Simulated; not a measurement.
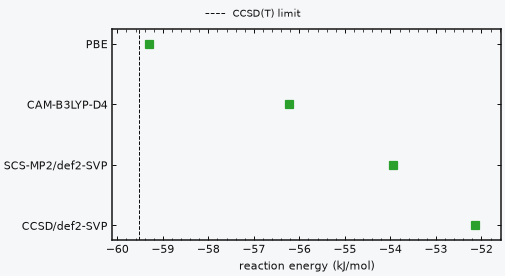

Electronic reaction energy of CH₆Cl₂Si₂ ([SiH3]C[SiH](Cl)Cl) + AlSiH₅S ([SiH3][AlH][SH]) → AlSi₂H₇S ([SiH3][AlH][S][SiH3]) + CH₄Cl₂Si (C[SiH](Cl)Cl) (SMILES in brackets) at several levels (functionals in def2-TZVPP unless a basis is named), isolated molecules at PBE0-D4 triple-zeta geometries, minima by their frequencies, no zero-point or thermal terms. The line is frozen-core CCSD(T) at the basis limit (MP2 extrapolated from triple and quadruple zeta, plus CCSD(T) less MP2 in a smaller set). No dispersion term is added to PBE. The distance of SCS-MP2/def2-SVP and CCSD/def2-SVP to the limit includes basis error.

### What do zero-point energy and temperature add?

Zero-point change 7.4 kJ/mol; at 298.15 K and 1 bar the CCSD(T) limit plus thermal terms gives an enthalpy of reaction of −52.4 and a free energy of −50.0 kJ/mol (harmonic PBE0-D4 modes, ideal gas).

### Give the values.

| level | kJ/mol | less CCSD(T) limit |
| --- | --- | --- |
| PBE | −59.3 | 0.2 |
| CAM-B3LYP-D4 | −56.2 | 3.3 |
| SCS-MP2/def2-SVP | −54.0 | 5.6 |
| CCSD/def2-SVP | −52.2 | 7.4 |
| CCSD(T) limit | −59.5 | 0.0 |

Known limits of this run: one conformer of each flexible molecule.
